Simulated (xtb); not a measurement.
**Energy and gradient calculation of C5H4O2**

C5H4O2, SMILES O=Cc1ccco1, computed with GFN0-xTB (xtb 6.7.1 later snapshot).

A bond length was changed on purpose from its optimised value.

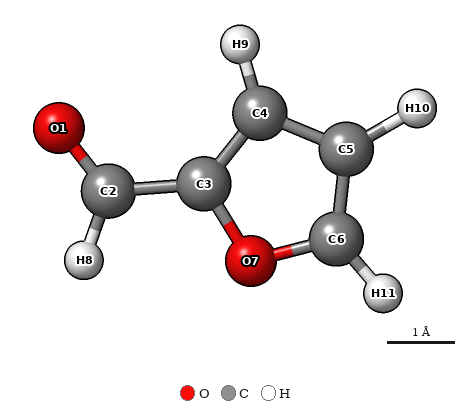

Fig. 1: The input geometry (ball-and-stick view, seen on its broad side; atoms are numbered from 1 in the order of the input). Bond lengths as drawn: C–C 1.36 to 1.45 Å, C–H 1.08 to 1.24 Å and C–O 1.21 to 1.36 Å.

**Input file (in.coord)**
```
$coord angs
     0.3522810    -1.8085310     2.3884020  O
     0.0467410    -1.8334110     1.2209220  C
     0.0000110    -0.6584010     0.3736020  C
     0.2518210     0.6637990     0.5974520  C
     0.0304610     1.3241190    -0.6333180  C
    -0.3395390     0.3555690    -1.5149980  C
    -0.3631590    -0.8458510    -0.9247980  O
    -0.2248190    -2.7773210     0.7061020  H
     0.5578210     1.0885490     1.5400020  H
     0.1450600     2.5343900    -0.8766600  H
    -0.6061790     0.3783590    -2.5592880  H
$end
```

**File .CHRG**
```
0
```

**File .UHF**
```
0
```

Machine: 1 thread of Arm Neoverse N1, 98 GiB of memory available, shared host.

Launch command:
```bash
xtb in.coord --gfn 0 --grad --json > in.out
```

**Output**
```
* xtb version 6.7.1
   ID    Z sym.   atoms
    1    8 O      1, 7
    2    6 C      2-6
    3    1 H      8-11

           -------------------------------------------------
          |                Calculation Setup                |
           -------------------------------------------------

          program call               : xtb in.coord --gfn 0 --grad --json
          coordinate file            : in.coord
          omp threads                :                     1

           -------------------------------------------------
          |                 G F N 0 - x T B                 |
           -------------------------------------------------

      * Hamiltonian:
        H0-scaling (s, p, d)           2.000000    2.486800    2.270000
        zeta-weighting                 1.000000
      * Dispersion:
        s8                             2.850000
        a1                             0.800000
        a2                             4.600000
        s9                             0.000000
      * Repulsion:
        kExp                           1.500000
        rExp                           1.000000
      * Coulomb:
        alpha                          0.000000
        third order                    atomic
        anisotropic                    false
      * Polar bond correction:
        rad-shift                      0.053700
        strength                      -0.012900
        en-exp                         3.484700
        en-scale                       0.509700

          ...................................................
          :                      SETUP                      :
          :.................................................:
          :  # basis functions                  36          :
          :  # atomic orbitals                  36          :
          :  # shells                           22          :
          :  # electrons                        36          :
          :  electronic temp.          300.0000000     K    :
          :  accuracy                    1.0000000          :
          :  -> integral cutoff          0.2500000E+02      :
          :  -> integral neglect         0.1000000E-07      :
          ...................................................
  Checking positiv definite overlap ...  done.

         #    Occupation            Energy/Eh            Energy/eV
      -------------------------------------------------------------
         1        2.0000           -0.6887781             -18.7426
       ...           ...                  ...                  ...
        12        2.0000           -0.4976230             -13.5410
        13        2.0000           -0.4891980             -13.3118
        14        2.0000           -0.4888422             -13.3021
        15        2.0000           -0.4572407             -12.4422
        16        2.0000           -0.4287960             -11.6681
        17        2.0000           -0.4128970             -11.2355
        18        2.0000           -0.4054439             -11.0327 (HOMO)
        19                         -0.2982457              -8.1157 (LUMO)
        20                         -0.2187180              -5.9516
        21                         -0.1700165              -4.6264
        22                         -0.1332516              -3.6260
        23                         -0.1164938              -3.1700
       ...                                ...                  ...
        36                          0.6611596              17.9911
      -------------------------------------------------------------
                  HL-Gap            0.1071982 Eh            2.9170 eV
             Fermi-level            0.0000000 Eh            0.0000 eV

 EHT (total)                   0 d,  0 h,  0 min,  0.003 sec
 EHT setup                      ...        0 min,  0.000 sec (  2.614%)
 Coordination number            ...        0 min,  0.000 sec (  1.252%)
 EEQ model density              ...        0 min,  0.000 sec (  1.692%)
 D4 Dispersion                  ...        0 min,  0.000 sec (  5.709%)
 Integral evaluation            ...        0 min,  0.001 sec ( 24.790%)
 Cholesky factorization         ...        0 min,  0.000 sec (  2.160%)
 Zeroth order Hamiltonian       ...        0 min,  0.000 sec ( 16.420%)
 Gradient calculation           ...        0 min,  0.001 sec ( 41.452%)

         :::::::::::::::::::::::::::::::::::::::::::::::::::::
         ::                     SUMMARY                     ::
         :::::::::::::::::::::::::::::::::::::::::::::::::::::
         :: total energy             -19.247161604157 Eh    ::
         :: gradient norm              0.102338403590 Eh/a0 ::
         :: HOMO-LUMO gap              2.917010197480 eV    ::
         ::.................................................::
         :: H0 energy                -19.398676818770 Eh    ::
         :: repulsion energy           0.243442661455 Eh    ::
         :: electrostat energy        -0.052088446632 Eh    ::
         :: -> Gsolv                   0.000000000000 Eh    ::
         ::    -> Gsasa                0.000000000000 Eh    ::
         ::    -> Gshift               0.000000000000 Eh    ::
         :: dispersion energy         -0.003334267143 Eh    ::
         :: short-range corr.         -0.036504733068 Eh    ::
         :: add. restraining           0.000000000000 Eh    ::
         :: total charge               0.000000000000 e     ::
         :::::::::::::::::::::::::::::::::::::::::::::::::::::

           -------------------------------------------------
          |                Property Printout                |
           -------------------------------------------------

    * Orbital Energies and Occupations

         #    Occupation            Energy/Eh            Energy/eV
      -------------------------------------------------------------
         1        2.0000           -0.6887781             -18.7426
       ...           ...                  ...                  ...
         6        2.0000           -0.5889871             -16.0272
         7        2.0000           -0.5765736             -15.6894
         8        2.0000           -0.5588221             -15.2063
         9        2.0000           -0.5287155             -14.3871
        10        2.0000           -0.5210534             -14.1786
        11        2.0000           -0.5039839             -13.7141
        12        2.0000           -0.4976230             -13.5410
        13        2.0000           -0.4891980             -13.3118
        14        2.0000           -0.4888422             -13.3021
        15        2.0000           -0.4572407             -12.4422
        16        2.0000           -0.4287960             -11.6681
        17        2.0000           -0.4128970             -11.2355
        18        2.0000           -0.4054439             -11.0327 (HOMO)
        19                         -0.2982457              -8.1157 (LUMO)
        20                         -0.2187180              -5.9516
        21                         -0.1700165              -4.6264
        22                         -0.1332516              -3.6260
        23                         -0.1164938              -3.1700
        24                         -0.1129243              -3.0728
        25                         -0.1019289              -2.7736
        26                         -0.0542055              -1.4750
        27                          0.0051924               0.1413
        28                          0.0590429               1.6066
        29                          0.1292031               3.5158
       ...                                ...                  ...
        36                          0.6611596              17.9911
      -------------------------------------------------------------
                  HL-Gap            0.1071982 Eh            2.9170 eV
             Fermi-level            0.0000000 Eh            0.0000 eV

     #   Z          covCN         q      C6AA      α(0)
     1   8          0.857    -0.467    22.997     6.435
     2   6          2.758     0.249    24.103     8.014
     3   6          3.109     0.214    24.629     8.107
     4   6          3.022    -0.121    32.694     9.350
     5   6          2.941    -0.114    32.552     9.328
     6   6          3.064     0.149    26.027     8.340
     7   8          1.730    -0.354    19.787     6.019
     8   1          0.922     0.097     1.817     2.108
     9   1          0.926     0.150     1.391     1.844
    10   1          0.854     0.111     1.697     2.041
    11   1          0.926     0.086     1.917     2.165

 Mol. C6AA /au·bohr⁶  :       1659.955240
 Mol. C8AA /au·bohr⁸  :      40443.391687
 Mol. α(0) /au        :         63.751471

Wiberg/Mayer (AO) data.
largest (>0.10) Wiberg bond orders for each atom

 ---------------------------------------------------------------------------
     #   Z sym  total        # sym  WBO       # sym  WBO       # sym  WBO
 ---------------------------------------------------------------------------
     1   8      2.017 --     2      1.791
     2   6      3.910 --     1      1.791     3      1.104     8      0.938
     3   6      3.929 --     4      1.474     7      1.168     2      1.104
     4   6      3.982 --     3      1.474     5      1.330     9      0.969
                             7      0.101
     5   6      3.956 --     6      1.535     4      1.330    10      0.953
     6   6      3.955 --     5      1.535     7      1.292    11      0.969
     7   8      2.722 --     6      1.292     3      1.168     4      0.101
     8   1      0.997 --     2      0.938
     9   1      0.986 --     4      0.969
    10   1      0.982 --     5      0.953
    11   1      0.998 --     6      0.969
 ---------------------------------------------------------------------------

Topologies differ in total number of bonds
Writing topology from bond orders to xtbtopo.mol

 dipole moment from electron density (au)
     X       Y       Z
  -0.4795  -0.2536  -1.7108  total (Debye):    4.562

           -------------------------------------------------
          | TOTAL ENERGY              -19.247161604157 Eh   |
          | GRADIENT NORM               0.102338403590 Eh/α |
          | HOMO-LUMO GAP               2.917010197480 eV   |
           -------------------------------------------------

------------------------------------------------------------------------
------------------------------------------------------------------------
 total:
 *  cpu-time:     0 d,  0 h,  0 min,  0.015 sec
 * ratio c/w:     1.000 speedup
 SCF:
 *  cpu-time:     0 d,  0 h,  0 min,  0.003 sec
 * ratio c/w:     0.999 speedup
```

**Standard error**
```
normal termination of xtb
```

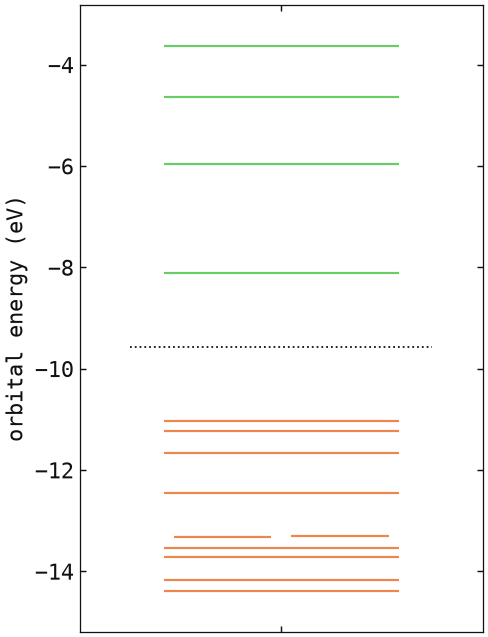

Fig. 2: Orbital energies near the frontier; the dotted line parts filled from empty levels, and levels within 0.02 eV of each other stand side by side. Highest filled −11.03 eV, lowest empty −8.12 eV, 2.91 eV apart.

**Results in brief**

- outcome: converged
- electrons treated: 36
- total energy: −19.247162 hartree
- dispersion energy: −0.003334 hartree
- basis functions: 36
- largest force: 3.512 eV/Å
- HOMO: −11.03 eV
- LUMO: −8.12 eV
- dipole moment: 4.56 D
- peak memory: 0.072 GiB
